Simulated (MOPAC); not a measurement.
# C3H10Si2 (SMILES C=C(C)[SiH2][SiH3]): PM6-D3H4

Aim: the adiabatic ionisation energy of C3H10Si2 at PM6-D3H4, from 2 runs. 

The calculation is run with MOPAC 23.2.5.

1 further run of the same task is left out (set aside as unsound or not needed).

### 1 Starting point

C3H10Si2 has 15 atoms, charge 0, and is taken as a singlet. SMILES: `C=C(C)[SiH2][SiH3]`. All atoms were displaced at random from a relaxed shape. The run starts from this shape.

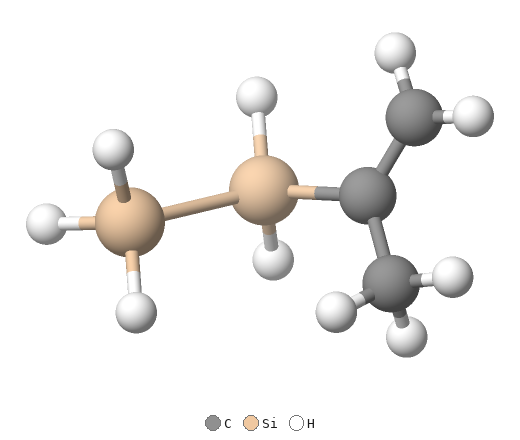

The structure, seen from a chosen angle (carbon grey, silicon light orange, hydrogen white).

### 2 A geometry optimisation at PM6-D3H4

Input file run.mop:

```
PRECISE GRADIENTS DISP GNORM=0.02 CYCLES=300 PM6-D3H4 AUX(PRECISION=9) THREADS=1


C     -0.658322 1     1.359259 1     1.571945 1
C     -0.740289 1     0.472283 1     0.567815 1
C     -1.631902 1     0.645633 1    -0.574014 1
Si     0.402805 1    -1.026618 1     0.602887 1
Si     1.926685 1    -0.919519 1    -1.166687 1
H     -1.273083 1     2.248189 1     1.588287 1
H      0.020741 1     1.235896 1     2.390209 1
H     -2.237619 1     1.567486 1    -0.478873 1
H     -2.339670 1    -0.224096 1    -0.656390 1
H     -1.118991 1     0.684789 1    -1.515925 1
H     -0.391395 1    -2.260961 1     0.454966 1
H      1.140666 1    -1.076604 1     1.893303 1
H      2.832088 1     0.265901 1    -1.011428 1
H      1.222466 1    -0.847294 1    -2.440653 1
H      2.794703 1    -2.165794 1    -1.197908 1
```

The run is started by

```sh
$ mopac run.mop
```

run.out:

```text
MOPAC v23.2.5
PM6-D3H4 CALCULATION RESULTS
[...]
 *  GNORM      - EXIT WHEN GRADIENT NORM DROPS BELOW 0.020
[...]
           Empirical Formula: C3 H10 Si2  =    15 atoms
      MOLECULAR POINT GROUP   :   C1
[...]
 CYCLE:     1 TIME:   0.016 TIME LEFT:  2.00D  GRAD.:    84.563 HEAT:  24.65871
[...]
 CYCLE:   174 TIME:   0.012 TIME LEFT:  2.00D  GRAD.:     0.017 HEAT:  19.44227
[...]
     SCF FIELD WAS ACHIEVED
[...]
                              SUM =         19.44227 KCAL/MOL = FINAL HEAT OF FORMATION
          TOTAL ENERGY            =       -648.54855 EV
          ELECTRONIC ENERGY       =      -2620.79877 EV
          CORE-CORE REPULSION     =       1972.25022 EV
          COSMO AREA              =        161.24 SQUARE ANGSTROMS
          COSMO VOLUME            =        163.54 CUBIC ANGSTROMS
          GRADIENT NORM           =          0.01710          =       0.00442 PER ATOM
          IONIZATION POTENTIAL    =          8.834905 EV
          HOMO LUMO ENERGIES (EV) =         -8.835 -0.313
          NO. OF FILLED LEVELS    =         15
          MOLECULAR WEIGHT        =        102.2830         POINT GROUP:  C1
[...]
                             CARTESIAN COORDINATES
   1    C       -0.599822428     1.415569290     1.524633504
   2    C       -0.688330819     0.492540138     0.561342135
   3    C       -1.677016432     0.637908989    -0.561772775
   4   Si        0.427973185    -1.022728910     0.531153021
   5   Si        1.876825051    -0.964327672    -1.086983847
   6    H       -1.241150809     2.298856370     1.542814709
   7    H        0.108212667     1.356316459     2.351607990
   8    H       -2.668937335     0.954572829    -0.158934079
   9    H       -1.822638396    -0.313922886    -1.125086800
  10    H       -1.313641563     1.421175830    -1.270943225
  11    H       -0.437534861    -2.245482793     0.411377382
  12    H        1.145395311    -1.133278891     1.847117730
  13    H        2.822741293     0.205309614    -0.988937573
[...]
              NET ATOMIC CHARGES AND DIPOLE CONTRIBUTIONS
  ATOM NO.   TYPE          CHARGE      No. of ELECS.   s-Pop       p-Pop       d-Pop
    1          C          -0.300324        4.3003     1.12271     3.17761
    2          C          -0.197815        4.1978     1.12928     3.06853
    3          C          -0.451312        4.4513     1.08445     3.36686
    4         Si           0.174494        3.8255     1.22572     2.11105     0.48874
    5         Si           0.063791        3.9362     1.24381     2.27573     0.41667
    6          H           0.146514        0.8535     0.85349
    7          H           0.147284        0.8527     0.85272
    8          H           0.157817        0.8422     0.84218
    9          H           0.153436        0.8466     0.84656
   10          H           0.160042        0.8400     0.83996
   11          H          -0.000889        1.0009     1.00089
   12          H          -0.002556        1.0026     1.00256
[...]
 DIPOLE           X         Y         Z       TOTAL
 POINT-CHG.     0.375    -0.648    -0.223     0.781
 HYBRID        -0.810     1.031     0.068     1.312
 SUM           -0.435     0.383    -0.156     0.600
[...]
 * JOB ENDED NORMALLY *
[...]
```

Run time: 1.8 s. Hardware: 1 thread of Arm Neoverse N1, shared host.

Steps, from the record of the run:

```
step  energy from the first frame kept (eV)  largest force (eV/Å)
   0                                 0.0000                1.6210
   7                                -0.2090                0.1769
  14                                -0.2177                0.0237
  21                                -0.2189                0.0201
  28                                -0.2196                0.0173
  35                                -0.2204                0.0195
  42                                -0.2211                0.0087
  49                                -0.2213                0.0089
  56                                -0.2219                0.0152
  63                                -0.2227                0.0274
  70                                -0.2229                0.0049
  77                                -0.2230                0.0046
  84                                -0.2230                0.0018
  91                                -0.2230                0.0017
  98                                -0.2231                0.0097
 105                                -0.2240                0.0398
 112                                -0.2247                0.0162
 119                                -0.2257                0.0166
 126                                -0.2260                0.0084
 133                                -0.2261                0.0059
 140                                -0.2261                0.0125
 147                                -0.2262                0.0092
 154                                -0.2262                0.0041
 161                                -0.2262                0.0028
 168                                -0.2262                0.0074
 173                                -0.2262                0.0004
```

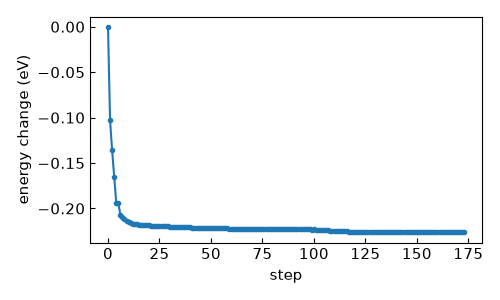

Energy along the run.

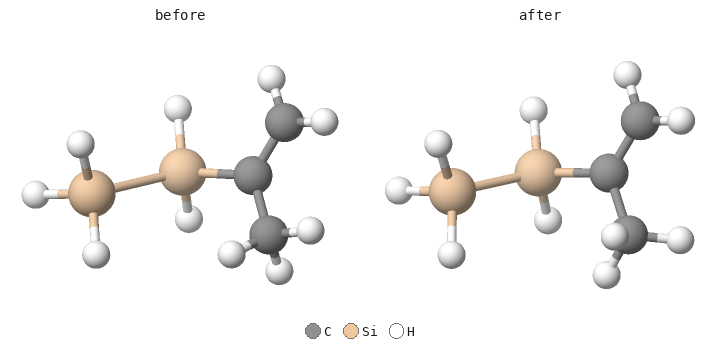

Before and after, at one scale.

After the run. Bond lengths: C1–C2 1.337 Å, C2–C3 1.503 Å, C2–Si4 1.882 Å, Si4–Si5 2.173 Å, C1–H6 1.092 Å, C1–H7 1.090 Å, C3–H8 1.116 Å, C3–H9 1.116 Å, C3–H10 1.117 Å, Si4–H11 1.503 Å, Si4–H12 1.503 Å, Si5–H13 1.507 Å, Si5–H14 1.507 Å, Si5–H15 1.510 Å. Some angles: C1–C2–C3 121.0°, C1–C2–Si4 121.9°, C3–C2–Si4 117.1°, C2–Si4–Si5 112.7°, C2–C1–H6 122.1°, C2–C1–H7 123.5°, C2–C3–H8 110.0°, C2–C3–H9 112.4°, C2–C3–H10 109.2°, C2–Si4–H11 108.3°.

### 3 The doublet cation: a geometry optimisation at PM6-D3H4

Input file input.mop:

```
PM6-D3H4 DISP CHARGE=1 CYCLES=300 GNORM=0.05 AUX(PRECISION=9) THREADS=1
C3H10Si2 optimise

C     -0.599822 +1     1.415569 +1     1.524634 +1
C     -0.688331 +1     0.492540 +1     0.561342 +1
C     -1.677016 +1     0.637909 +1    -0.561773 +1
Si     0.427973 +1    -1.022729 +1     0.531153 +1
Si     1.876825 +1    -0.964328 +1    -1.086984 +1
H     -1.241151 +1     2.298856 +1     1.542815 +1
H      0.108213 +1     1.356316 +1     2.351608 +1
H     -2.668937 +1     0.954573 +1    -0.158934 +1
H     -1.822638 +1    -0.313923 +1    -1.125087 +1
H     -1.313642 +1     1.421176 +1    -1.270943 +1
H     -0.437535 +1    -2.245483 +1     0.411377 +1
H      1.145395 +1    -1.133279 +1     1.847118 +1
H      2.822741 +1     0.205310 +1    -0.988938 +1
H      1.247374 +1    -0.918490 +1    -2.455794 +1
H      2.714858 +1    -2.219193 +1    -1.026291 +1
```

The run is started by

```sh
$ mopac input.mop
```

input.out:

```text
MOPAC v23.2.5
PM6-D3H4 CALCULATION RESULTS
[...]
 *  GNORM      - EXIT WHEN GRADIENT NORM DROPS BELOW 0.050
[...]
           Empirical Formula: C3 H10 Si2  =    15 atoms
      MOLECULAR POINT GROUP   :   C1
[...]
 CYCLE:     1 TIME:   0.023 TIME LEFT:  2.00D  GRAD.:    67.473 HEAT:  218.1853
[...]
 CYCLE:   100 TIME:   0.008 TIME LEFT:  2.00D  GRAD.:     0.047 HEAT:  205.1389
[...]
     SCF FIELD WAS ACHIEVED
[...]
                              SUM =        205.13893 KCAL/MOL = FINAL HEAT OF FORMATION
          TOTAL ENERGY            =       -640.47596 EV
          ELECTRONIC ENERGY       =      -2660.06221 EV
          CORE-CORE REPULSION     =       2019.58625 EV
          COSMO AREA              =        157.69 SQUARE ANGSTROMS
          COSMO VOLUME            =        162.35 CUBIC ANGSTROMS
          GRADIENT NORM           =          0.04698          =       0.01213 PER ATOM
          IONIZATION POTENTIAL    =         12.659853 EV
          ALPHA SOMO LUMO (EV)    =        -12.660 -4.727
          BETA  SOMO LUMO (EV)    =        -14.221 -7.055
          NO. OF ALPHA ELECTRONS  =         15
          NO. OF BETA  ELECTRONS  =         14
          MOLECULAR WEIGHT        =        102.2830         POINT GROUP:  C1
[...]
                             CARTESIAN COORDINATES
   1    C       -0.261648976     1.431012596     1.248370335
   2    C       -0.574416330     0.411587783     0.427936164
   3    C       -1.722119021     0.520211933    -0.534162252
   4   Si        0.300337637    -1.214182704     0.551071042
   5   Si        1.770024562    -0.689498712    -0.894470385
   6    H       -0.853825098     2.358320551     1.262711563
   7    H        0.573950634     1.424409823     1.955961432
   8    H       -2.658022622     0.792183493     0.023315467
   9    H       -1.929303571    -0.421547732    -1.096674970
  10    H       -1.521662164     1.333971626    -1.277997134
  11    H       -0.379189512    -2.403365729    -0.021502387
  12    H        1.087568375    -1.427629815     1.792217503
  13    H        2.564422425     0.453635605    -0.374791746
[...]
              NET ATOMIC CHARGES AND DIPOLE CONTRIBUTIONS
  ATOM NO.   TYPE          CHARGE      No. of ELECS.   s-Pop       p-Pop       d-Pop
    1          C          -0.158173        4.1582     1.13886     3.01931
    2          C          -0.330218        4.3302     1.13467     3.19554
    3          C          -0.442238        4.4422     1.08357     3.35867
    4         Si           0.631480        3.3685     1.16748     1.64609     0.55495
    5         Si           0.561672        3.4383     1.18741     1.76526     0.48566
    6          H           0.176494        0.8235     0.82351
    7          H           0.156282        0.8437     0.84372
    8          H           0.184694        0.8153     0.81531
    9          H           0.161483        0.8385     0.83852
   10          H           0.178208        0.8218     0.82179
   11          H          -0.011890        1.0119     1.01189
   12          H          -0.014448        1.0144     1.01445
[...]
 DIPOLE           X         Y         Z       TOTAL
 POINT-CHG.     2.756    -2.191    -0.398     3.543
 HYBRID        -0.690     0.785     0.146     1.056
 SUM            2.065    -1.406    -0.252     2.511
[...]
                    (S**2)  =    0.762688
[...]
 * JOB ENDED NORMALLY *
[...]
```

It took 1.4 s on 1 thread of Arm Neoverse N1, shared host.

The path in brief:

```
step  energy from the first frame kept (eV)  largest force (eV/Å)
   0                                 0.0000                1.5927
   4                                -0.2721                1.2242
   8                                -0.4873                0.5170
  12                                -0.5265                0.1585
  16                                -0.5377                0.0824
  20                                -0.5428                0.0712
  24                                -0.5456                0.0424
  28                                -0.5477                0.0562
  32                                -0.5507                0.0537
  36                                -0.5554                0.0442
  40                                -0.5580                0.0484
  44                                -0.5597                0.0481
  48                                -0.5618                0.1192
  52                                -0.5629                0.0247
  56                                -0.5642                0.0295
  60                                -0.5649                0.0203
  64                                -0.5651                0.0081
  68                                -0.5653                0.0083
  72                                -0.5654                0.0087
  76                                -0.5656                0.0068
  80                                -0.5656                0.0090
  84                                -0.5657                0.0032
  88                                -0.5657                0.0069
  92                                -0.5657                0.0029
  96                                -0.5657                0.0022
  99                                -0.5657                0.0011
```

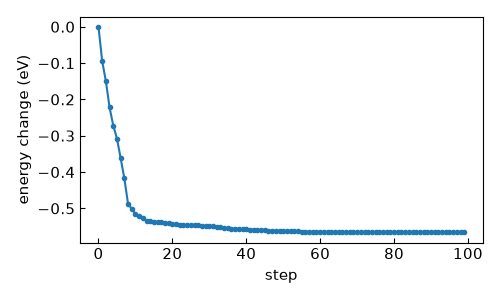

Energy along the run.

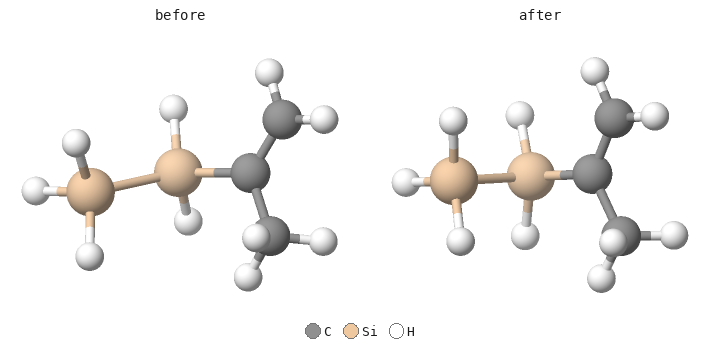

Before and after, at one scale.

After the run. Bond lengths: C1–C2 1.345 Å, C2–C3 1.502 Å, C2–Si4 1.850 Å, Si4–Si5 2.127 Å, C1–H6 1.100 Å, C1–H7 1.095 Å, C3–H8 1.123 Å, C3–H9 1.116 Å, C3–H10 1.121 Å, Si4–H11 1.485 Å, Si4–H12 1.485 Å, Si5–H13 1.486 Å, Si5–H14 1.487 Å, Si5–H15 1.504 Å. Some angles: C1–C2–C3 120.9°, C1–C2–Si4 121.0°, C3–C2–Si4 117.9°, C2–Si4–Si5 93.7°, C2–C1–H6 121.4°, C2–C1–H7 124.5°, C2–C3–H8 109.7°, C2–C3–H9 113.8°, C2–C3–H10 109.9°, C2–Si4–H11 117.5°.

### 4 Summary of results

At PM6-D3H4:

| quantity | value |
| --- | --- |
| run 1, PM6-D3H4: total energy at the end | -23.83372 Eh |
| run 1, PM6-D3H4: dipole moment | 0.60 D |
| run 1, PM6-D3H4: HOMO energy | -8.84 eV |
| run 1, PM6-D3H4: LUMO energy | -0.31 eV |
| run 1, PM6-D3H4: HOMO–LUMO gap | 8.52 eV |
| run 1, PM6-D3H4: dispersion energy | -5.60 kJ/mol |
| run 1, PM6-D3H4: heat of formation | 19.4 kcal/mol |
| doublet cation: total energy at the end | -23.53706 Eh |
| doublet cation: HOMO energy (over α and β) | -12.66 eV |
| doublet cation: LUMO energy (over α and β) | -7.05 eV |
| doublet cation: dispersion energy | -6.87 kJ/mol |
| doublet cation: heat of formation | 205.1 kcal/mol |
| doublet cation: ⟨S²⟩ | 0.763 |
| adiabatic ionisation energy (to the doublet cation, no zero-point term) | 8.053 eV |

The adiabatic ionisation energy (to the doublet cation, no zero-point term) is 8.05 eV (186 kcal/mol). The optimisation (run 1, PM6-D3H4) took 173 steps and changed the energy by -0.226 eV. The optimisation (doublet cation) took 99 steps and changed the energy by -0.566 eV.
